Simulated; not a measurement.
# CH2F3Si (SMILES FC[Si+](F)F) (charge +1): what the fields show

```xyz
7

C    -1.1635    0.0338   -0.1576
F    -1.7428    0.8946    0.6966
F     1.5359   -0.2156   -1.5472
F     1.2516    1.9133    0.0474
Si    0.6076    0.6057   -0.5628
H    -1.6953   -0.0354   -1.1399
H    -1.0635   -0.9996    0.2603
```

Geometry: PBE-D3(BJ)/def2-SVP.

These are results of an electronic-structure code, isolated molecule in a Gaussian basis; Kohn-Sham density functional theory, functional PBE0, not measurements.

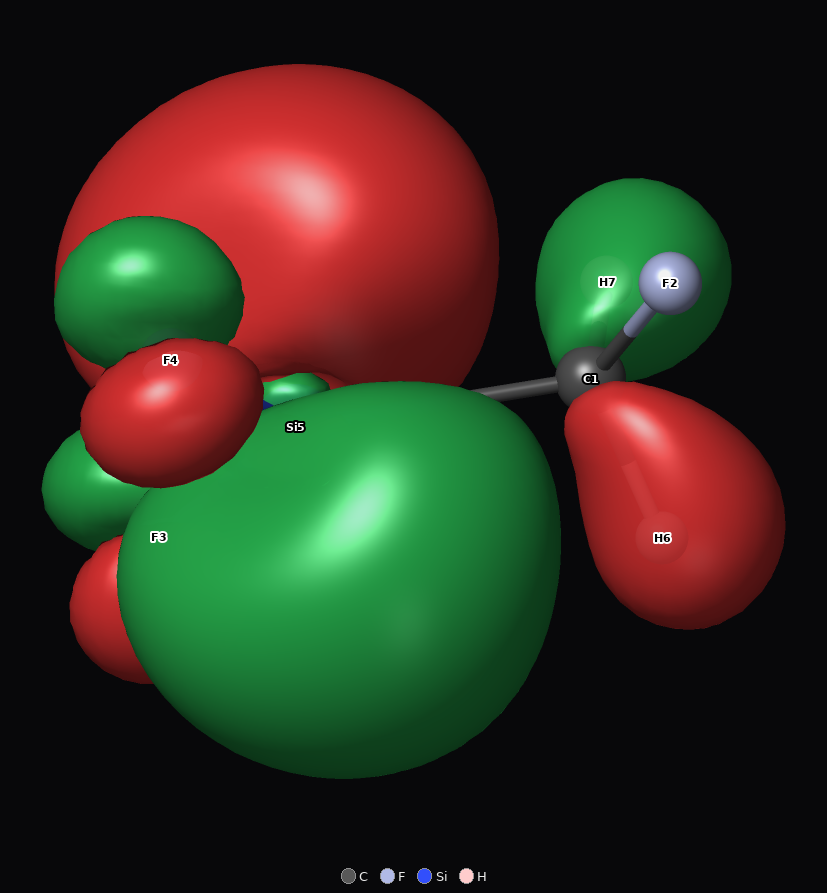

Figure 1. One frontier orbital at ±0.08 Å⁻³ᐟ² (green and red are the two phases), seen at an oblique angle.

Question: Which orbital is it: HOMO or LUMO?

Answer: The LUMO, at −8.60 eV. Its weight (Hirshfeld) is mainly on Si5 (about 70 %), C1 (about 10 %), F4 (about 10 %) and F3 (about 10 %).

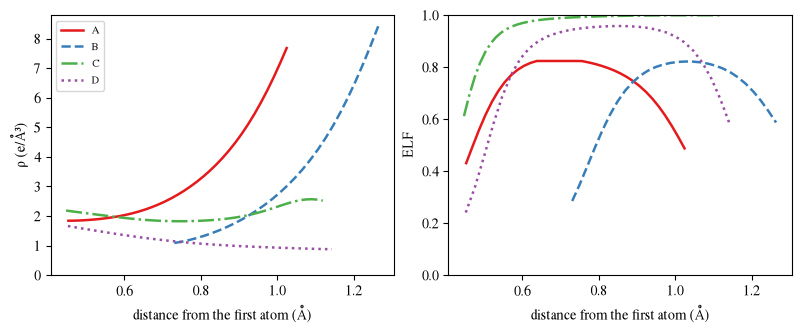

Figure 2. Electron density and ELF along straight lines between neighbouring atoms. The curves leave out the atomic cores.

Question: Which curve belongs to which contact (C–F, C–H, C–Si and Si–F)? The first atom named is at distance zero.

Answer: Curve A: C–F (1.34 Å): the density is about 2.3 e/Å³ at the midpoint; the ELF peaks at about 0.80 between the atoms (a shared but strongly polarised pair). Curve B: Si–F (1.58 Å): ρ is about 1.3 e/Å³ halfway; the ELF peaks at about 0.80 in the valence shell of F, 0.6 Å from its nucleus, and is about 0.50 at the midpoint. Curve C: C–H (1.12 Å): ρ is about 2 e/Å³ halfway; the ELF climbs to about 1 towards the hydrogen, as it does in any bond to H; an ordinary covalent bond to hydrogen. Curve D: C–Si (1.90 Å): ρ at the midpoint is about 0.95 e/Å³; the ELF peaks at about 0.95 between the atoms, as expected for localised, covalent bonding.

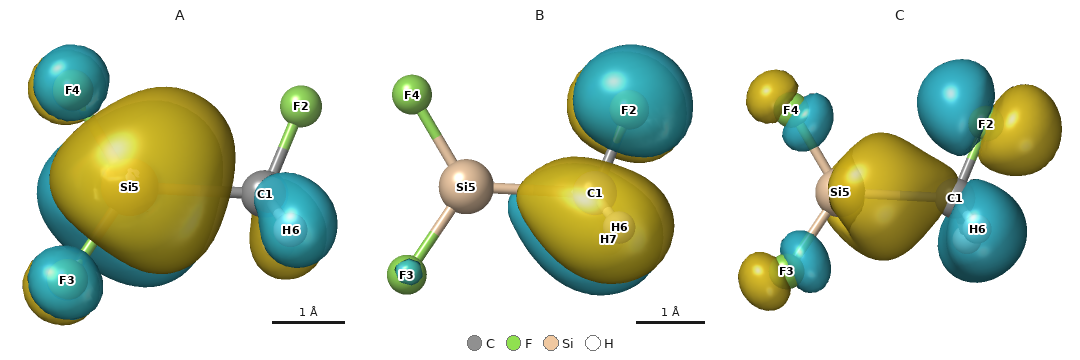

Figure 3. Three frontier orbitals at ±0.1 Å⁻³ᐟ² (yellow and cyan are the two phases), in no order.

Question: Which picture is the HOMO−1, the HOMO and the LUMO?

Answer: B is the HOMO−1 (−16.60 eV). By Hirshfeld shares it lies mainly on F2 (about 55 %), C1 (about 20 %), H7 (about 10 %) and H6 (about 10 %). C is the HOMO (−16.27 eV). By Hirshfeld shares it lies mainly on F2 (about 45 %), C1 (about 20 %) and Si5 (about 20 %). A is the LUMO (−8.60 eV). Its weight (Hirshfeld) is mainly on Si5 (about 70 %), C1 (about 10 %), F4 (about 10 %) and F3 (about 10 %).

Question: What is the HOMO–LUMO gap?

Answer: 7.67 eV between the orbital energies.

Time and hardware: the run behind this (7 atoms in its input) took 11 s on one thread of Intel Xeon Platinum 8259CL (Skylake/Cascade Lake). The command was `dft run input.yaml --threads 1 --pin off --max-ram 2610MiB --events-out events.jsonl --progress --plain --runs-dir runs`. The host was shared, so the time is rough. The program was a development build.
